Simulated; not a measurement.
**Nudged elastic band of AlSiN2H9S (part 1 of 2)**

System: AlSiN2H9S.
Method: RKS LDA/def2-SVP.

The run did not end well. It belongs to a series of runs on one base structure; here: band between the two ends.

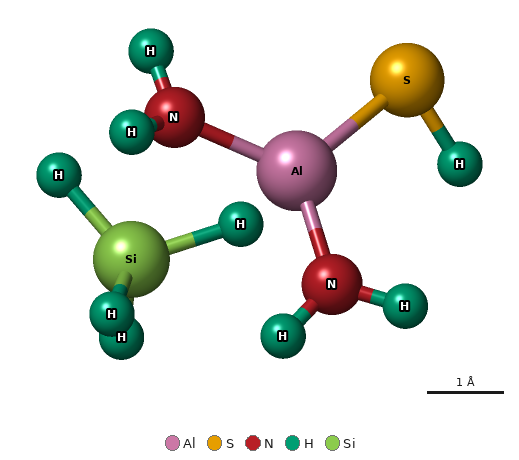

*The structure as given in the input (ball-and-stick view, seen at a tilt). Sticks mark near contacts.*

## Input file
```yaml
crystal:
  periodic: [false, false, false]
  atoms:
    - { symbol: Al, position_ang: [0.13471, 0.6341, 0.874256] }
    - { symbol: S, position_ang: [-0.513178, 2.726156, 0.879931] }
    - { symbol: "N", position_ang: [1.850513, 0.203347, 0.90879] }
    - { symbol: "N", position_ang: [-1.111957, -0.631716, 1.097657] }
    - { symbol: H, position_ang: [-0.29216, 0.560408, -1.191768] }
    - { symbol: Si, position_ang: [-0.566488, -0.871163, -1.644046] }
    - { symbol: H, position_ang: [0.589665, 3.115645, 0.17528] }
    - { symbol: H, position_ang: [2.603074, 0.862561, 1.122669] }
    - { symbol: H, position_ang: [2.228819, -0.735919, 0.757974] }
    - { symbol: H, position_ang: [-0.935601, -1.524853, 1.568745] }
    - { symbol: H, position_ang: [-2.116661, -0.427294, 1.100727] }
    - { symbol: H, position_ang: [-2.026603, -1.197549, -1.55544] }
    - { symbol: H, position_ang: [0.339663, -1.868163, -0.983317] }
    - { symbol: H, position_ang: [-0.183895, -0.845459, -3.111458] }
basis:
  gaussian: { orbitals: def2-SVP }
hamiltonian:
  xc: lda
neb:
  order_check: false
  images: 5
  f_tol: 0.03
  max_iterations: 60
  final_atoms:
    - { symbol: Al, position_ang: [-0.37493735, 0.18230478, 0.27979058] }
    - { symbol: S, position_ang: [-1.0249632, 2.32067639, 0.16949535] }
    - { symbol: "N", position_ang: [1.57695279, 0.54279451, 0.7070446] }
    - { symbol: "N", position_ang: [-0.82314507, -0.49661938, 1.8966095] }
    - { symbol: H, position_ang: [-1.13392235, 2.31110116, -1.19000038] }
    - { symbol: Si, position_ang: [-0.3633727, -1.0650074, -1.81807855] }
    - { symbol: H, position_ang: [1.6294192, 1.57409905, 0.61401257] }
    - { symbol: H, position_ang: [2.35181285, 0.10253577, 0.18869833] }
    - { symbol: H, position_ang: [1.62767639, 0.30246623, 1.71346236] }
    - { symbol: H, position_ang: [-1.70348728, -0.17810435, 2.31898813] }
    - { symbol: H, position_ang: [-0.69928405, -1.48691892, 2.13705593] }
    - { symbol: H, position_ang: [-1.74750829, -1.34998814, -2.35597473] }
    - { symbol: H, position_ang: [0.32027219, -2.41606656, -1.72475307] }
    - { symbol: H, position_ang: [0.36438787, -0.34317216, -2.93635061] }
  initial_path:
    images:
      - { positions_ang: [[0.13471, 0.6341, 0.874256], [-0.513178, 2.726156, 0.879931], [1.850513, 0.203347, 0.90879], [-1.111957, -0.631716, 1.097657], [-0.29216, 0.560408, -1.191768], [-0.566488, -0.871163, -1.644046], [0.589665, 3.115645, 0.17528], [2.603074, 0.862561, 1.122669], [2.228819, -0.735919, 0.757974], [-0.935601, -1.524853, 1.568745], [-2.116661, -0.427294, 1.100727], [-2.026603, -1.197549, -1.55544], [0.339663, -1.868163, -0.983317], [-0.183895, -0.845459, -3.111458]] }
      - { positions_ang: [[0.1211804, 0.44121833, 0.83311208], [-0.57778991, 2.64582843, 0.62261312], [1.85467333, 0.14712039, 0.91199125], [-1.13164071, -0.6654623, 1.30260825], [-0.37645151, 0.67329638, -1.03839679], [-0.52324452, -0.78811659, -1.70334913], [0.57271395, 2.99103215, 0.02089429], [2.58113115, 0.77267587, 0.88499172], [2.27468472, -0.66903439, 1.0343327], [-0.98612861, -1.53174547, 1.81540793], [-2.1166487, -0.41052799, 1.32896698], [-1.95068724, -1.15009967, -1.75473143], [0.33594526, -1.86087327, -1.16152863], [-0.0778366, -0.59521088, -3.09691235]] }
      - { positions_ang: [[0.10765079, 0.24833667, 0.79196816], [-0.64240182, 2.56550086, 0.36529524], [1.85883365, 0.09089379, 0.9151925], [-1.15132442, -0.6992086, 1.5075595], [-0.46074302, 0.78618476, -0.88502557], [-0.48000105, -0.70507017, -1.76265226], [0.55576289, 2.86641931, -0.13349142], [2.5591883, 0.68279073, 0.64731444], [2.32055044, -0.60214978, 1.3106914], [-1.03665622, -1.53863794, 2.06207086], [-2.1166364, -0.39376198, 1.55720697], [-1.87477149, -1.10265035, -1.95402287], [0.33222753, -1.85358353, -1.33974026], [0.0282218, -0.34496275, -3.08236669]] }
      - { positions_ang: [[0.09412119, 0.055455, 0.75082425], [-0.70701372, 2.48517329, 0.10797736], [1.86299398, 0.03466718, 0.91839375], [-1.17100813, -0.7329549, 1.71251074], [-0.54503453, 0.89907314, -0.73165436], [-0.43675757, -0.62202376, -1.82195539], [0.53881184, 2.74180646, -0.28787713], [2.53724546, 0.5929056, 0.40963716], [2.36641616, -0.53526517, 1.5870501], [-1.08718383, -1.54553041, 2.3087338], [-2.1166241, -0.37699597, 1.78544695], [-1.79885573, -1.05520102, -2.1533143], [0.32850979, -1.8462938, -1.51795189], [0.13428019, -0.09471463, -3.06782104]] }
      - { positions_ang: [[-0.06223165, 0.09773826, 0.59381303], [-0.81299688, 2.43034099, 0.12848336], [1.76764692, 0.20404296, 0.84794403], [-1.05505378, -0.6541764, 1.773877], [-0.74133047, 1.36974915, -0.88443636], [-0.41229595, -0.76968497, -1.82066311], [0.90234763, 2.35257066, 0.01275277], [2.47543459, 0.42944899, 0.33599088], [2.12016957, -0.25602137, 1.62918752], [-1.29261831, -1.08972172, 2.31215191], [-1.64417742, -0.74697029, 1.90264994], [-1.78173992, -1.15346339, -2.22086778], [0.32576392, -2.03621805, -1.58688562], [0.21098275, -0.17753381, -3.02399756]] }
      - { positions_ang: [[-0.2185845, 0.14002152, 0.4368018], [-0.91898004, 2.37550869, 0.14898935], [1.67229986, 0.37341873, 0.77749432], [-0.93909942, -0.57539789, 1.83524325], [-0.93762641, 1.84042516, -1.03721837], [-0.38783432, -0.91734619, -1.81937083], [1.26588341, 1.96333485, 0.31338267], [2.41362372, 0.26599238, 0.26234461], [1.87392298, 0.02322243, 1.67132494], [-1.49805279, -0.63391303, 2.31557002], [-1.17173074, -1.1169446, 2.01985294], [-1.7646241, -1.25172576, -2.28842126], [0.32301806, -2.22614231, -1.65581935], [0.28768531, -0.26035298, -2.98017409]] }
      - { positions_ang: [[-0.37493735, 0.18230478, 0.27979058], [-1.0249632, 2.32067639, 0.16949535], [1.57695279, 0.54279451, 0.7070446], [-0.82314507, -0.49661938, 1.8966095], [-1.13392235, 2.31110116, -1.19000038], [-0.3633727, -1.0650074, -1.81807855], [1.6294192, 1.57409905, 0.61401257], [2.35181285, 0.10253577, 0.18869833], [1.62767639, 0.30246623, 1.71346236], [-1.70348728, -0.17810435, 2.31898813], [-0.69928405, -1.48691892, 2.13705593], [-1.74750829, -1.34998814, -2.35597473], [0.32027219, -2.41606656, -1.72475307], [0.36438787, -0.34317216, -2.93635061]] }
```

Run as:
```bash
dft run input.yaml --threads 4 --pin off --max-ram 5120MiB --backend cpu --events-out ev --progress --plain --runs-dir out
```

## Log
```
Engine: dft, aarch64-unknown-linux-gnu
Functional definition: SPW92
  exchange = slater_x
  correlation = pw_c
1460 factors; their error is unknown
mean field evaluation 1: about -28287.6706 eV, gradient 9.2e1 eV
mean field evaluation 2: about -28202.2034 eV, gradient 1.8e2 eV
mean field evaluation 4: about -28304.2887 eV, gradient 1.6e1 eV
mean field evaluation 8: about -28305.0810 eV, gradient 1.4e-1 eV
mean field evaluation 16: about -28304.9905 eV, gradient 1.3e-3 eV
mean field -28304.99051356 eV, -1040.1892155616 hartree, gradient 2.8e-5 eV, S^2 0.000000; 0 other end points of the search recorded, 0 dependent functions left out
the calculation of the forces begins
reference -28304.99055615 eV, -1040.1892171268 hartree; 33, 33 occupied and 94, 94 virtual orbitals, 1460 factors
1460 factors; their error is unknown
mean field evaluation 32: about -28305.5275 eV, gradient 4.0e-2 eV
mean field -28305.52754300 eV, -1040.2089510297 hartree, gradient 3.7e-5 eV, S^2 0.000000; 0 other end points of the search recorded, 0 dependent functions left out
[... from here on the field's lines of each further geometry are left out, up to the last ...]
NEB iter   1: max|band force component| = 8.769e1 eV/Å  barrier→ = 20.5177 eV  barrier← = 21.0547 eV  Δτ_max = 0.2000 Å  (210 SCF iters)
NEB iter   2: max|band force component| = 1.724e1 eV/Å  barrier→ = 5.9059 eV  barrier← = 6.4429 eV  Δτ_max = 0.2000 Å  (164 SCF iters)
NEB iter   3: max|band force component| = 9.972e0 eV/Å  barrier→ = 3.3446 eV  barrier← = 3.8816 eV  Δτ_max = 0.2000 Å  (167 SCF iters)
NEB iter   4: max|band force component| = 4.498e0 eV/Å  barrier→ = 1.8647 eV  barrier← = 2.4017 eV  Δτ_max = 0.1994 Å  (156 SCF iters)
NEB iter   5: max|band force component| = 2.423e0 eV/Å  barrier→ = 1.1116 eV  barrier← = 1.6486 eV  Δτ_max = 0.2000 Å  (162 SCF iters)
NEB iter   6: max|band force component| = 9.849e-1 eV/Å  barrier→ = 0.9977 eV  barrier← = 1.5348 eV  Δτ_max = 0.2000 Å  (157 SCF iters)
NEB iter   7: max|band force component| = 1.542e0 eV/Å  barrier→ = 0.8610 eV  barrier← = 1.3980 eV  Δτ_max = 0.1014 Å  (166 SCF iters)
NEB iter   8: max|band force component| = 1.804e0 eV/Å  barrier→ = 0.8017 eV  barrier← = 1.3387 eV  Δτ_max = 0.0514 Å  (145 SCF iters)
NEB iter   9: max|band force component| = 9.997e-1 eV/Å  barrier→ = 0.8033 eV  barrier← = 1.3403 eV  Δτ_max = 0.1022 Å  (145 SCF iters)
NEB iter  10: max|band force component| = 1.175e0 eV/Å  barrier→ = 0.8069 eV  barrier← = 1.3440 eV  Δτ_max = 0.0500 Å  (146 SCF iters)
NEB iter  11: max|band force component| = 7.942e-1 eV/Å  barrier→ = 0.7964 eV  barrier← = 1.3335 eV  Δτ_max = 0.1002 Å  (143 SCF iters)
NEB iter  12: max|band force component| = 8.208e-1 eV/Å  barrier→ = 0.7898 eV  barrier← = 1.3268 eV  Δτ_max = 0.0501 Å  (142 SCF iters)
NEB iter  13: max|band force component| = 8.691e-1 eV/Å  barrier→ = 0.7935 eV  barrier← = 1.3305 eV  Δτ_max = 0.0999 Å  (145 SCF iters)
NEB iter  14: max|band force component| = 9.439e-1 eV/Å  barrier→ = 0.8051 eV  barrier← = 1.3421 eV  Δτ_max = 0.2000 Å  (141 SCF iters)
NEB iter  15: max|band force component| = 8.670e-1 eV/Å  barrier→ = 0.8896 eV  barrier← = 1.4266 eV  Δτ_max = 0.1994 Å  (144 SCF iters)
NEB iter  16: max|band force component| = 6.689e-1 eV/Å  barrier→ = 0.9490 eV  barrier← = 1.4860 eV  Δτ_max = 0.1997 Å  (140 SCF iters)
NEB iter  17: max|band force component| = 5.987e-1 eV/Å  barrier→ = 1.0284 eV  barrier← = 1.5654 eV  Δτ_max = 0.1991 Å  (143 SCF iters)
NEB iter  18: max|band force component| = 5.136e-1 eV/Å  barrier→ = 1.0685 eV  barrier← = 1.6055 eV  CI = image 3  Δτ_max = 0.2000 Å  (142 SCF iters)
NEB iter  19: max|band force component| = 8.100e-1 eV/Å  barrier→ = 1.0622 eV  barrier← = 1.5992 eV  CI = image 3  Δτ_max = 0.1001 Å  (143 SCF iters)
NEB iter  20: max|band force component| = 8.662e-1 eV/Å  barrier→ = 1.0616 eV  barrier← = 1.5986 eV  CI = image 3  Δτ_max = 0.1996 Å  (144 SCF iters)
NEB iter  21: max|band force component| = 8.237e-1 eV/Å  barrier→ = 1.0157 eV  barrier← = 1.5527 eV  CI = image 3  Δτ_max = 0.1940 Å  (143 SCF iters)
NEB iter  22: max|band force component| = 5.383e-1 eV/Å  barrier→ = 0.9390 eV  barrier← = 1.4760 eV  CI = image 3  Δτ_max = 0.2000 Å  (146 SCF iters)
NEB iter  23: max|band force component| = 6.173e-1 eV/Å  barrier→ = 0.9043 eV  barrier← = 1.4413 eV  CI = image 3  Δτ_max = 0.2000 Å  (141 SCF iters)
NEB iter  24: max|band force component| = 7.098e-1 eV/Å  barrier→ = 0.8896 eV  barrier← = 1.4266 eV  CI = image 3  Δτ_max = 0.2000 Å  (146 SCF iters)
NEB iter  25: max|band force component| = 8.564e-1 eV/Å  barrier→ = 0.8893 eV  barrier← = 1.4263 eV  CI = image 3  Δτ_max = 0.2000 Å  (142 SCF iters)
NEB iter  26: max|band force component| = 3.597e-1 eV/Å  barrier→ = 0.8359 eV  barrier← = 1.3730 eV  CI = image 3  Δτ_max = 0.2000 Å  (144 SCF iters)
NEB iter  27: max|band force component| = 3.739e-1 eV/Å  barrier→ = 0.8389 eV  barrier← = 1.3759 eV  CI = image 3  Δτ_max = 0.1979 Å  (145 SCF iters)
NEB iter  28: max|band force component| = 3.233e-1 eV/Å  barrier→ = 0.8097 eV  barrier← = 1.3467 eV  CI = image 3  Δτ_max = 0.1983 Å  (143 SCF iters)
NEB iter  29: max|band force component| = 5.279e-1 eV/Å  barrier→ = 0.8038 eV  barrier← = 1.3408 eV  CI = image 3  Δτ_max = 0.0996 Å  (142 SCF iters)
NEB iter  30: max|band force component| = 2.178e-1 eV/Å  barrier→ = 0.7880 eV  barrier← = 1.3250 eV  CI = image 3  Δτ_max = 0.1873 Å  (144 SCF iters)
NEB iter  31: max|band force component| = 2.999e-1 eV/Å  barrier→ = 0.7978 eV  barrier← = 1.3349 eV  CI = image 3  Δτ_max = 0.0926 Å  (142 SCF iters)
NEB iter  32: max|band force component| = 1.742e-1 eV/Å  barrier→ = 0.7828 eV  barrier← = 1.3199 eV  CI = image 3  Δτ_max = 0.1812 Å  (144 SCF iters)
NEB iter  33: max|band force component| = 2.765e-1 eV/Å  barrier→ = 0.7811 eV  barrier← = 1.3181 eV  CI = image 3  Δτ_max = 0.0932 Å  (142 SCF iters)
NEB iter  34: max|band force component| = 2.181e-1 eV/Å  barrier→ = 0.7739 eV  barrier← = 1.3109 eV  CI = image 3  Δτ_max = 0.0923 Å  (145 SCF iters)
NEB iter  35: max|band force component| = 3.094e-1 eV/Å  barrier→ = 0.7696 eV  barrier← = 1.3066 eV  CI = image 3  Δτ_max = 0.0463 Å  (146 SCF iters)
NEB iter  36: max|band force component| = 3.198e-1 eV/Å  barrier→ = 0.7682 eV  barrier← = 1.3053 eV  CI = image 3  Δτ_max = 0.0924 Å  (148 SCF iters)
NEB iter  37: max|band force component| = 3.379e-1 eV/Å  barrier→ = 0.7659 eV  barrier← = 1.3029 eV  CI = image 3  Δτ_max = 0.1852 Å  (144 SCF iters)
NEB iter  38: max|band force component| = 2.785e-1 eV/Å  barrier→ = 0.7672 eV  barrier← = 1.3043 eV  CI = image 3  Δτ_max = 0.2000 Å  (143 SCF iters)
NEB iter  39: max|band force component| = 1.936e-1 eV/Å  barrier→ = 0.7714 eV  barrier← = 1.3084 eV  CI = image 3  Δτ_max = 0.0994 Å  (145 SCF iters)
NEB iter  40: max|band force component| = 2.466e-1 eV/Å  barrier→ = 0.7655 eV  barrier← = 1.3025 eV  CI = image 3  Δτ_max = 0.1001 Å  (143 SCF iters)
NEB iter  41: max|band force component| = 2.671e-1 eV/Å  barrier→ = 0.7670 eV  barrier← = 1.3040 eV  CI = image 3  Δτ_max = 0.1001 Å  (147 SCF iters)
NEB iter  42: max|band force component| = 3.224e-1 eV/Å  barrier→ = 0.7702 eV  barrier← = 1.3072 eV  CI = image 3  Δτ_max = 0.2000 Å  (145 SCF iters)
NEB iter  43: max|band force component| = 4.790e-1 eV/Å  barrier→ = 0.7812 eV  barrier← = 1.3182 eV  CI = image 3  Δτ_max = 0.1967 Å  (143 SCF iters)
NEB iter  44: max|band force component| = 1.759e-1 eV/Å  barrier→ = 0.7687 eV  barrier← = 1.3057 eV  CI = image 3  Δτ_max = 0.1721 Å  (146 SCF iters)
NEB iter  45: max|band force component| = 5.995e-1 eV/Å  barrier→ = 0.7798 eV  barrier← = 1.3168 eV  CI = image 3  Δτ_max = 0.0862 Å  (145 SCF iters)
NEB iter  46: max|band force component| = 4.927e-1 eV/Å  barrier→ = 0.7801 eV  barrier← = 1.3171 eV  CI = image 3  Δτ_max = 0.1695 Å  (145 SCF iters)
NEB iter  47: max|band force component| = 2.230e-1 eV/Å  barrier→ = 0.7856 eV  barrier← = 1.3227 eV  CI = image 3  Δτ_max = 0.1696 Å  (142 SCF iters)
NEB iter  48: max|band force component| = 1.835e-1 eV/Å  barrier→ = 0.7772 eV  barrier← = 1.3142 eV  CI = image 3  Δτ_max = 0.0853 Å  (142 SCF iters)
NEB iter  49: max|band force component| = 2.053e-1 eV/Å  barrier→ = 0.7736 eV  barrier← = 1.3106 eV  CI = image 3  Δτ_max = 0.1692 Å  (144 SCF iters)
NEB iter  50: max|band force component| = 2.584e-1 eV/Å  barrier→ = 0.7697 eV  barrier← = 1.3068 eV  CI = image 3  Δτ_max = 0.1966 Å  (143 SCF iters)
NEB iter  51: max|band force component| = 6.424e-1 eV/Å  barrier→ = 0.7812 eV  barrier← = 1.3182 eV  CI = image 3  Δτ_max = 0.1000 Å  (143 SCF iters)
NEB iter  52: max|band force component| = 3.734e-1 eV/Å  barrier→ = 0.7689 eV  barrier← = 1.3059 eV  CI = image 3  Δτ_max = 0.1971 Å  (149 SCF iters)
NEB iter  53: max|band force component| = 3.399e-1 eV/Å  barrier→ = 0.7810 eV  barrier← = 1.3181 eV  CI = image 3  Δτ_max = 0.1979 Å  (144 SCF iters)
NEB iter  54: max|band force component| = 3.067e-1 eV/Å  barrier→ = 0.7876 eV  barrier← = 1.3246 eV  CI = image 3  Δτ_max = 0.1981 Å  (143 SCF iters)
NEB iter  55: max|band force component| = 4.295e-1 eV/Å  barrier→ = 0.7933 eV  barrier← = 1.3303 eV  CI = image 3  Δτ_max = 0.1991 Å  (145 SCF iters)
NEB iter  56: max|band force component| = 2.632e-1 eV/Å  barrier→ = 0.7848 eV  barrier← = 1.3218 eV  CI = image 3  Δτ_max = 0.1997 Å  (145 SCF iters)
NEB iter  57: max|band force component| = 2.988e-1 eV/Å  barrier→ = 0.7725 eV  barrier← = 1.3096 eV  CI = image 3  Δτ_max = 0.2000 Å  (144 SCF iters)
NEB iter  58: max|band force component| = 3.820e-1 eV/Å  barrier→ = 0.7767 eV  barrier← = 1.3137 eV  CI = image 3  Δτ_max = 0.0990 Å  (143 SCF iters)
NEB iter  59: max|band force component| = 4.127e-1 eV/Å  barrier→ = 0.7705 eV  barrier← = 1.3076 eV  CI = image 3  Δτ_max = 0.1000 Å  (147 SCF iters)
the calculation of the forces begins
reference -28305.31787791 eV, -1040.2012459797 hartree; 33, 33 occupied and 94, 94 virtual orbitals, 1460 factors
these checks for a lower state are left out or cut short: starts, cluster_reference, orbital_swaps, neighbouring_geometries, increment
1460 factors; their error is unknown
mean field -28305.42879986 eV, -1040.2053222860 hartree, gradient 2.2e-5 eV, S^2 0.000000; 0 other end points of the search recorded, 0 dependent functions left out
the calculation of the forces begins
reference -28305.42884171 eV, -1040.2053238242 hartree; 33, 33 occupied and 94, 94 virtual orbitals, 1460 factors
NEB iter  60: max|band force component| = 3.493e-1 eV/Å  barrier→ = 0.7725 eV  barrier← = 1.3095 eV  CI = image 3  Δτ_max = 0.2000 Å  (146 SCF iters)
```

Run time: the LDA/def2-SVP path search behind this (14 atoms in its input) lasted 7.6 min of wall time on 4 threads of Arm Neoverse N1, with a peak memory of 0.18 GiB. The host was shared, so the time is rough. The program was a development build.
